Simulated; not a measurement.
# Calculations on BNH4F2

### Relaxation

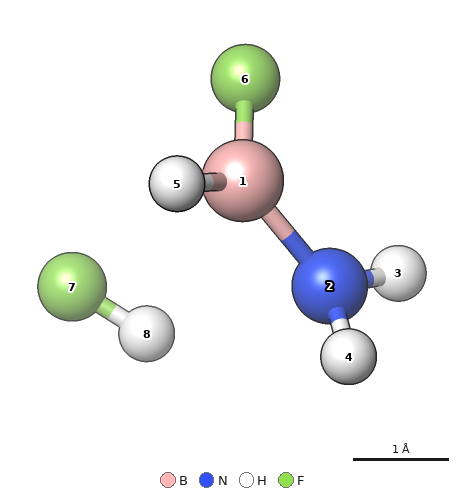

Starting structure of BNH$_{4}$F$_{2}$. Style: ball-and-stick. Shown at a tilt.

The run was meant to prepare an end point of a later path (reaction) calculation, from a guessed geometry; whether the relaxed structure still is that end point isn't judged here.

All numbers below come from RKS r2SCAN-D4/def2-SVP.

Input file:
```yaml
crystal:
  periodic: [false, false, false]
  atoms:
    - { symbol: B, position_ang: [0.034577, -0.164731, 0.268171] }
    - { symbol: "N", position_ang: [0.027331, -0.239917, 1.746605] }
    - { symbol: H, position_ang: [-0.800358, -0.56933, 2.234354] }
    - { symbol: H, position_ang: [0.887073, -0.341819, 2.274811] }
    - { symbol: H, position_ang: [1.056858, -0.026535, -0.349629] }
    - { symbol: F, position_ang: [-1.129233, -0.338699, -0.352258] }
    - { symbol: F, position_ang: [-0.286357, 2.33397, 0.437538] }
    - { symbol: H, position_ang: [-0.247991, 1.94546, 1.279109] }
basis:
  gaussian: { orbitals: def2-SVP }
hamiltonian:
  xc: r2scan
  dispersion: d4
relax:
  f_tol: 0.03
  max_steps: 50
output:
  orbitals: {}
```

Launched with:
```bash
dft run input.yaml --threads 2 --pin off --max-ram 3072MiB --backend cpu --events-out ev --progress --plain --runs-dir out
```

### What does the optimiser find from here?

The atom that moves furthest after the best rigid fit is F7 (0.36 Å). By element the largest moves are F 0.36 Å, H 0.27 Å, N 0.15 Å, B 0.10 Å. Among the contacts that change: B1–N2 1.480 → 1.417 Å, F7–H8 0.928 → 0.941 Å. After 6 geometry steps the energy has fallen by 0.162 eV. The largest force component goes from 2.1 to 0.013 eV/Å. The run took 11 s on 2 threads of Intel(R) Xeon(R) Platinum 8488C (Sapphire Rapids) (shared host), peak memory 0.17 GiB.

Step by step:

```tsv
step	E − E(0), eV	largest force component, eV/Å
0	0.0000	2.0862
1	-0.1020	1.0353
2	-0.1325	0.8616
3	-0.1554	0.2410
4	-0.1606	0.1099
5	-0.1616	0.0898
6	-0.1618	0.0130
```

The structure at the end:

```xyz
8

B     0.0397   -0.2583    0.2367
N     0.0107   -0.1252    1.6467
H    -0.8238   -0.3644    2.1760
H     0.8636   -0.1434    2.1949
H     1.0714   -0.1703   -0.3760
F    -1.1071   -0.4825   -0.3983
F    -0.3066    2.4629    0.7733
H    -0.2060    1.6796    1.2854
```

The end point in the same view:

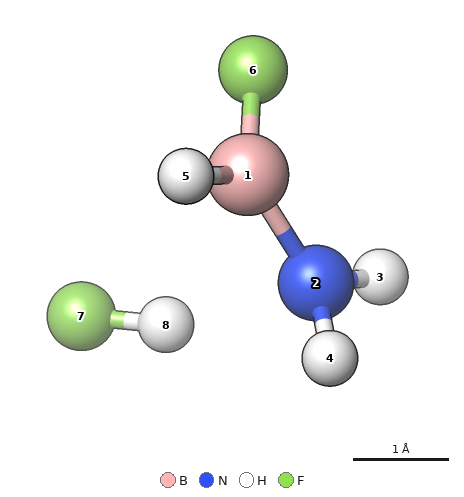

Limits of the set-up: the start holds two separate molecules, 2.3 Å apart at their closest, whose relative position is a soft coordinate.

### Relaxation

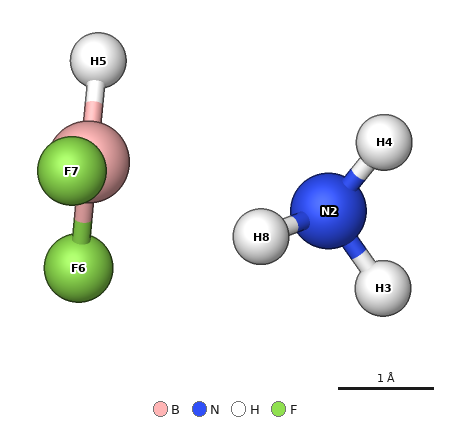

Starting structure of BNH4F2. Style: ball-and-stick. Shown at a tilt.

The run was meant to prepare an end point of a later path (reaction) calculation, from a guessed geometry; whether the relaxed structure still is that end point isn't judged here.

Level of theory: RKS r2SCAN-D4/def2-SVP.

Input
```yaml
crystal:
  periodic: [false, false, false]
  atoms:
    - { symbol: B, position_ang: [-0.002446, 0.416476, -0.509856] }
    - { symbol: "N", position_ang: [-0.019999, 0.047654, 2.198957] }
    - { symbol: H, position_ang: [-0.745042, -0.40853, 2.751249] }
    - { symbol: H, position_ang: [0.820558, 0.148109, 2.767572] }
    - { symbol: H, position_ang: [1.017798, -0.110637, -0.862715] }
    - { symbol: F, position_ang: [-1.174463, -0.1568, -0.713853] }
    - { symbol: F, position_ang: [-0.012388, 1.65896, -0.045323] }
    - { symbol: H, position_ang: [-0.342118, 1.003167, 1.952669] }
basis:
  gaussian: { orbitals: def2-SVP }
hamiltonian:
  xc: r2scan
  dispersion: d4
relax:
  f_tol: 0.03
  max_steps: 50
```

Run as
```bash
dft run input.yaml --threads 2 --pin off --max-ram 3072MiB --backend cpu --events-out ev --progress --plain --runs-dir out
```

Predict the outcome.

After 12 accepted moves (14 points after the start) the energy has fallen by 70.9 kJ/mol. Largest force component: 0.73 eV/Å at the start, 0.0038 eV/Å at the end. The line search rejected the trial steps at points 1, 7 of the run, counted from 0. The largest move after the best rigid fit is that of H3, 0.87 Å. By element the largest moves are H 0.87 Å, B 0.59 Å, N 0.48 Å, F 0.46 Å. Near-neighbour distances that change, for instance: B1–N2 2.734 → 1.689 Å, B1–F6 1.321 → 1.379 Å, B1–F7 1.327 → 1.379 Å, B1–H5 1.201 → 1.226 Å. New bonds form, among them: B1–N2 (2.73 → 1.69 Å). Bond angles that change, for instance: H5–B1–F6 121.2° → 115.6°, F6–B1–F7 117.0° → 113.4°.

History of the run:

```csv
step,"E − E(0), kJ/mol","largest force component, eV/Å",note
0,0.00,0.7310,
1,2.00,1.3708,rejected
2,-5.40,0.6459,
3,-14.04,0.3882,
4,-26.70,0.5135,
5,-46.63,0.8719,
6,-61.54,1.7215,
7,-49.81,1.2375,rejected
8,-67.33,0.6904,
9,-69.58,0.1087,
10,-70.16,0.2301,
11,-70.18,0.4385,
12,-70.87,0.0432,
13,-70.90,0.0480,
14,-70.91,0.0038,
```

Final geometry:

```xyz
8

B     0.0145    0.3747    0.0819
N    -0.0826    0.2362    1.7622
H    -0.3496   -0.7099    2.0408
H     0.8080    0.4687    2.2058
H     0.8898   -0.4169   -0.2496
F    -1.2646    0.0503   -0.3183
F     0.3208    1.7080   -0.0902
H    -0.7944    0.8873    2.1061
```

After the run, drawn alike:

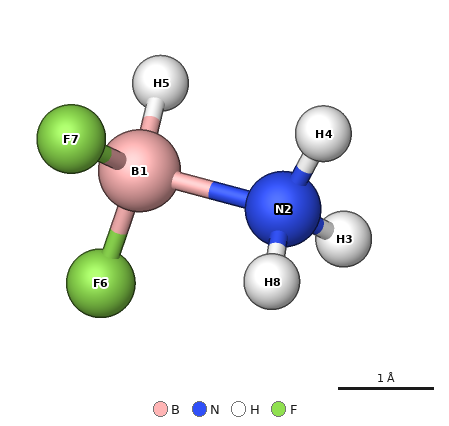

### Path

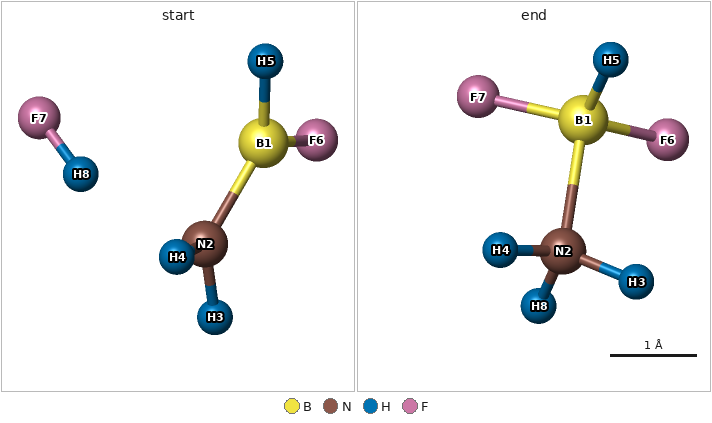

The two relaxed end points of a path for BNH4F2. A ball-and-stick model, seen at a tilt.

The calculation used an electronic-structure code, RKS r2SCAN-D4/def2-SVP.

Set-up: 7 movable images; climbing image; force threshold 0.03 eV/Å; iteration limit 60.

Start:
```xyz
8

B     0.0402   -0.2572    0.2359
N     0.0104   -0.1262    1.6461
H    -0.8244   -0.3665    2.1746
H     0.8631   -0.1451    2.1947
H     1.0723   -0.1680   -0.3761
F    -1.1062   -0.4807   -0.4001
F    -0.3071    2.4631    0.7763
H    -0.2065    1.6790    1.2873
```

End:
```xyz
8

B     0.0404    0.4014    0.0864
N    -0.1066    0.2116    1.7581
H    -0.3644   -0.7470    2.0004
H     0.7651    0.4467    2.2364
H     0.9405   -0.3643   -0.2398
F    -1.2191    0.0662   -0.3636
F     0.3269    1.7445   -0.0371
H    -0.8410    0.8393    2.0978
```

What barrier does the band find between them, and by what path?

The energy climbs by 0.32 eV to image 2 and then falls by 1.41 eV, so the end point sits at −1.10 eV. Breaking: F7–H8 (0.94 → 1.08 at the top → 2.60 Å). Forming: B1–F7 (2.80 → 1.81 at the top → 1.38 Å), N2–H8 (1.85 → 1.41 at the top → 1.02 Å). The band converged in 13 iterations. The largest component of the band force went from 5.1 to 0.02 eV/Å. The climbing image converged on the top of the path. Its vibrational analysis gives one imaginary mode (621i cm⁻¹), as a transition state must have.

Energies of the converged images:

| image | path (Å) | E (eV) |
| --- | --- | --- |
| 0 | 0.00 | 0.000 |
| 1 | 0.47 | 0.074 |
| 2 | 0.94 | 0.316 |
| 3 | 1.33 | -0.270 |
| 4 | 1.72 | -0.920 |
| 5 | 2.10 | -1.059 |
| 6 | 2.49 | -1.074 |
| 7 | 2.87 | -1.090 |
| 8 | 3.26 | -1.098 |

The geometry at the top of the path:

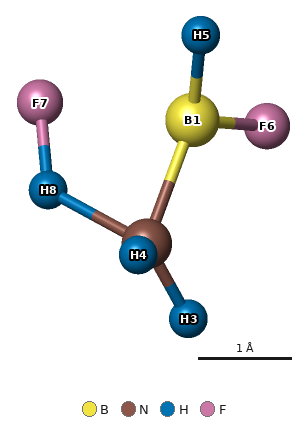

The run took 110 s on 2 threads of Intel(R) Xeon(R) Platinum 8488C (Sapphire Rapids), with other jobs on the host, peak memory 0.17 GiB.
